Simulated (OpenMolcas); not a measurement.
# A workflow on quartet OH

We compute the energy (UHF/pcseg-0), then the energy (CASSCF(3,3)/pcseg-0), then the energy (CASPT2(3,3)/pcseg-0), then a single-point energy (SC-NEVPT2(3,3)/pcseg-0), then a single-point energy (MRCI(3,3)/pcseg-0) of quartet OH. 

Program for the calculation: OpenMolcas 26.06.

**1. The molecule**

OH has 2 atoms, charge 0, and is taken as a quartet. SMILES of the parent species: `[OH]`. The coordinates come from a GFN2-xTB relaxation. That shape belongs to the parent species and isn't relaxed for this state.

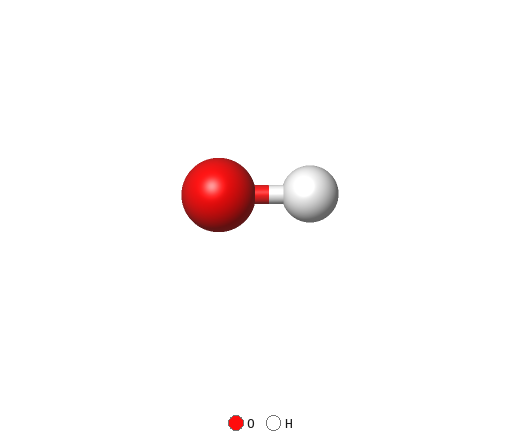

The structure, seen from a chosen angle (oxygen red, hydrogen white).

**2. The energy at UHF/pcseg-0 (run 1)**

Input file mol.xyz:

```xyz
2

O      0.411770    -0.131830     0.212430
H     -0.411770     0.131830    -0.212430
```

Input file step1.inp:

```
&GATEWAY
 BasLib = $CurrDir
 Coord = mol.xyz
 Basis = pcseg-0
 Group = NoSym

&SEWARD

&SCF
 UHF
 Spin = 4
 Scramble = 0.25
 PrOrbitals = 1 1
```

The basis set pcseg-0 is read from a file made from the Basis Set Exchange's data (not shown).

Command:

```sh
$ export MOLCAS_MEM=1860
$ pymolcas step1.inp > step1.log
```

The program printed:

```text
--- Start Module: gateway ---
[...]
--- Stop Module: gateway /rc=_RC_ALL_IS_WELL_ ---
--- Start Module: seward ---
[...]
      Basis functions           11
--- Stop Module: seward /rc=_RC_ALL_IS_WELL_ ---
--- Start Module: scf ---
[...]
       Convergence after  14 Iterations
[...]
::    Total SCF energy                                -74.9029944662
[...]
      Total spin, S                                     1.5013642178
[...]
      Total electronic charge=    9.000000
      Total            charge=   -0.000000
[...]
      Dipole Moment (debye):
      Origin of the operator (angstrom)=    0.3630   -0.1162    0.1872
                   X=  2.2317E+00               Y= -7.1448E-01               Z=  1.1513E+00           Total=  2.6108E+00
      Quadrupole Moment (debye*angstrom):
[...]
--- Stop Module: scf /rc=_RC_ALL_IS_WELL_ ---
[...]
```

Wall time 1.7 s (1 thread of Arm Neoverse V1, shared host); peak memory 0.37 GiB.

**3. The energy at CASSCF(3,3)/pcseg-0 (run 2)**

mol.xyz is that of step 2.

Input file step2.input:

```
&GATEWAY
 BasLib
 $CurrDir
 Coord
 mol.xyz
 Basis
 pcseg-0
 Group
 NoSym

&SEWARD

&RASSCF
 FileOrb
 $CurrDir/step1.UnaOrb
 Spin
 4
 Nactel
 3 0 0
 Inactive
 3
 Ras2
 3
 OrbListing
 Nothing
 OrbAppear
 Compact
```

The basis set pcseg-0 is read from a file made from the Basis Set Exchange's data (not shown).

Command:

```sh
$ export MOLCAS_MEM=1860
$ pymolcas step2.input > step2.log
```

The program printed:

```text
--- Start Module: gateway ---
[...]
--- Stop Module: gateway /rc=_RC_ALL_IS_WELL_ ---
--- Start Module: seward ---
[...]
      Basis functions           11
--- Stop Module: seward /rc=_RC_ALL_IS_WELL_ ---
--- Start Module: rasscf ---
[...]
      Number of active orbitals                  3
[...]
      Spin quantum number                      1.5
[...]
      Active orbitals                            3
[...]
      Number of CSFs                             1
[...]
      Number of root(s) required                 1
[...]
      Convergence after  7 iterations
[...]
      printout of CI-coefficients larger than  0.05 for root  1
      energy=     -74.898634
      conf/sym  111     Coeff  Weight
             1  uuu   1.00000 1.00000
      Natural orbitals and occupation numbers for root  1
      sym 1:   1.000000   1.000000   1.000000
      ************************************************************************************************************************
      *                                                    Final results                                                     *
[...]
::    RASSCF root number  1 Total energy:    -74.89863376
[...]
      Total electronic charge=    9.000000
      Total            charge=   -0.000000
[...]
      Dipole Moment (debye):
      Origin of the operator (angstrom)=    0.3630   -0.1162    0.1872
                   X=  2.2067E+00               Y= -7.0652E-01               Z=  1.1384E+00           Total=  2.5816E+00
      Quadrupole Moment (debye*angstrom):
[...]
--- Stop Module: rasscf /rc=_RC_ALL_IS_WELL_ ---
[...]
```

Run time: 1.8 s. Hardware: 1 thread of Arm Neoverse V1, shared host; peak memory 0.37 GiB.

**4. The energy at CASPT2(3,3)/pcseg-0 (run 3)**

mol.xyz is that of step 3.

Input file step3.inp:

```
&GATEWAY
 BasLib=$CurrDir
 Coord=mol.xyz
 Basis=pcseg-0
 Group=NoSym

&SEWARD

&RASSCF
 FileOrb=$CurrDir/step2.RasOrb
 Spin=4
 Nactel=3 0 0
 Inactive=3
 Ras2=3
 OrbListing=Nothing
 OrbAppear=Compact

&CASPT2
 Imaginary=0.1
 Frozen=1
```

The basis set pcseg-0 is read from a file made from the Basis Set Exchange's data (not shown).

Command:

```sh
$ export MOLCAS_MEM=1860
$ pymolcas step3.inp > step3.log
```

The program printed:

```text
--- Start Module: gateway ---
[...]
--- Stop Module: gateway /rc=_RC_ALL_IS_WELL_ ---
[...]
      Basis functions           11
[...]
--- Start Module: rasscf ---
[...]
      Number of active orbitals                  3
[...]
      Spin quantum number                      1.5
[...]
      Active orbitals                            3
[...]
      Number of CSFs                             1
[...]
      Number of root(s) required                 1
[...]
      Convergence after  4 iterations
[...]
      printout of CI-coefficients larger than  0.05 for root  1
      energy=     -74.898634
      conf/sym  111     Coeff  Weight
             1  uuu   1.00000 1.00000
      Natural orbitals and occupation numbers for root  1
      sym 1:   1.000000   1.000000   1.000000
      ************************************************************************************************************************
      *                                                    Final results                                                     *
[...]
::    RASSCF root number  1 Total energy:    -74.89863376
[...]
      Total electronic charge=    9.000000
      Total            charge=   -0.000000
[...]
      Dipole Moment (debye):
      Origin of the operator (angstrom)=    0.3630   -0.1162    0.1872
                   X=  2.2067E+00               Y= -7.0649E-01               Z=  1.1384E+00           Total=  2.5816E+00
      Quadrupole Moment (debye*angstrom):
[...]
--- Stop Module: rasscf /rc=_RC_ALL_IS_WELL_ ---
--- Start Module: caspt2 ---
[...]
      E2 (Variational):          -0.0640378493
      Total energy:             -74.9626716138
[...]
      Reference weight:           0.98447
[...]
::    CASPT2 Root  1     Total energy:    -74.96267161
[...]
--- Stop Module: caspt2 /rc=_RC_ALL_IS_WELL_ ---
[...]
```

Wall time 1.8 s (1 thread of Arm Neoverse V1, shared host); peak memory 0.37 GiB.

**5. The energy at SC-NEVPT2(3,3)/pcseg-0 (run 4)**

mol.xyz is that of step 4.

Input file step4.input:

```
* HO NEVPT2

&GATEWAY
 BasLib = $CurrDir
 Coord = mol.xyz
 Basis = pcseg-0
 Group = NoSym

&SEWARD

&RASSCF
 FileOrb = $CurrDir/step2.RasOrb
 Spin = 4
 Nactel = 3 0 0
 Inactive = 3
 Ras2 = 3
 OrbListing = Nothing
 OrbAppear = Compact

&CASPT2
 SC-NEVPT2
 Frozen = 1
```

The basis set pcseg-0 is read from a file made from the Basis Set Exchange's data (not shown).

Command:

```sh
$ export MOLCAS_MEM=1860
$ pymolcas step4.input > step4.log
```

The program printed:

```text
--- Start Module: gateway ---

                                              &GATEWAY

                       available to each process: 1.9 GB of memory, 1 thread

 Basis Set     1 Label: O.PCSEG-0
 Basis set is read from library:.
 basistype.tbl is not found

 Basis Set     2 Label: H.PCSEG-0
 Basis set is read from library:.
 basistype.tbl is not found

++    Symmetry information:
      ---------------------

                    Character Table for C1

[... 177 lines left out ...]
      Note: transformation to natural orbitals
[... 7 lines left out ...]
      Natural orbitals and occupation numbers for root  1
[... 20 lines left out ...]
      Final state energy(ies):
[... 60 lines left out ...]
      Natural orbitals for root   1 are written to the RASORB.1 file
[... 75 lines left out ...]
 Compute H0 matrices for state    1
[... 14 lines left out ...]
--- Stop Module: caspt2 /rc=-6 ---

.########################.
.# Non-zero return code #.
.########################.

    Timing: Wall=1.50 User=1.11 System=0.37
```

It took 1.8 s on 1 thread of Arm Neoverse V1, shared host; peak memory 0.37 GiB.

The program stopped with an error.

**6. A single-point energy at MRCI(3,3)/pcseg-0 (run 5)**

mol.xyz is that of step 5.

Input file step5.input:

```
&GATEWAY
 BasLib=$CurrDir
 Coord=mol.xyz
 Basis=pcseg-0
 Group=NoSym

&SEWARD

&RASSCF
 FileOrb=$CurrDir/step2.RasOrb
 Spin=4
 Nactel=3 0 0
 Inactive=3
 Ras2=3
 OrbListing=Nothing
 OrbAppear=Compact

&MOTRA
 LumOrb
 Frozen=1

&GUGA
 Electrons=7
 Spin=4
 Inactive=2
 Active=3
 CIAll=1

&MRCI
 SDCI
```

The basis set pcseg-0 is read from a file made from the Basis Set Exchange's data (not shown).

Command:

```sh
$ export MOLCAS_MEM=1860
$ pymolcas step5.input > step5.log
```

The program printed:

```text
--- Start Module: gateway ---
[...]
--- Stop Module: gateway /rc=_RC_ALL_IS_WELL_ ---
[...]
      Basis functions           11
[...]
      Number of active orbitals                  3
[...]
      Spin quantum number                      1.5
[...]
      Active orbitals                            3
[...]
      Number of CSFs                             1
[...]
      Number of root(s) required                 1
[...]
      Convergence after  4 iterations
[...]
      printout of CI-coefficients larger than  0.05 for root  1
      energy=     -74.898634
      conf/sym  111     Coeff  Weight
             1  uuu   1.00000 1.00000
      Natural orbitals and occupation numbers for root  1
      sym 1:   1.000000   1.000000   1.000000
      ************************************************************************************************************************
      *                                                    Final results                                                     *
[...]
::    RASSCF root number  1 Total energy:    -74.89863376
[...]
      Dipole Moment (debye):
      Origin of the operator (angstrom)=    0.3630   -0.1162    0.1872
                   X=  2.2067E+00               Y= -7.0649E-01               Z=  1.1384E+00           Total=  2.5816E+00
      Quadrupole Moment (debye*angstrom):
[...]
--- Start Module: guga ---
[...]
--- Stop Module: guga /rc=_RC_ALL_IS_WELL_ ---
--- Start Module: mrci ---
[...]
       (But an ACPF correction will be computed)
       USE THE DEFAULT ACPF G-VALUE GFAC=  0.28571428571428570
[...]
                      CI ENERGY:   -74.96906071
[...]
                ACPF CORRECTION:    -0.00101919
[...]
      Total electronic charge=    9.000000
      Total            charge=   -0.000000
[...]
     ACPF CORRECTION:     -0.00101919
[...]
  CI State   1     Total energy:    -74.96906071     QDav:     -0.00143517     QACPF:     -0.00101919
[...]
```

It took 1.9 s on 1 thread of Arm Neoverse V1, shared host; peak memory 0.37 GiB.

**7. What came out**

| quantity | value |
| --- | --- |
| run 1, UHF/pcseg-0: total energy | -74.90299 Eh |
| run 1, UHF/pcseg-0: dipole moment | 2.61 D |
| run 1, UHF/pcseg-0: HOMO energy (highest over α and β) | -4.72 eV |
| run 1, UHF/pcseg-0: LUMO energy (lowest over α and β) | 0.11 eV |
| run 1, UHF/pcseg-0: ⟨S²⟩ | 3.755 |
| run 2, CASSCF(3,3)/pcseg-0: total energy | -74.89863 Eh |
| run 2, CASSCF(3,3)/pcseg-0: dipole moment (CASSCF density) | 2.58 D |
| run 3, CASPT2(3,3)/pcseg-0: total energy | -74.96267 Eh |
| run 3, CASPT2(3,3)/pcseg-0: dipole moment (CASSCF density) | 2.58 D |
| run 5, MRCI(3,3)/pcseg-0: total energy | -74.96906 Eh |
| run 5, MRCI(3,3)/pcseg-0: dipole moment (CASSCF density) | 2.58 D |
| run 4, SC-NEVPT2(3,3)/pcseg-0 | no result (crashed) |

In words: 1 of the 5 runs did not end normally.
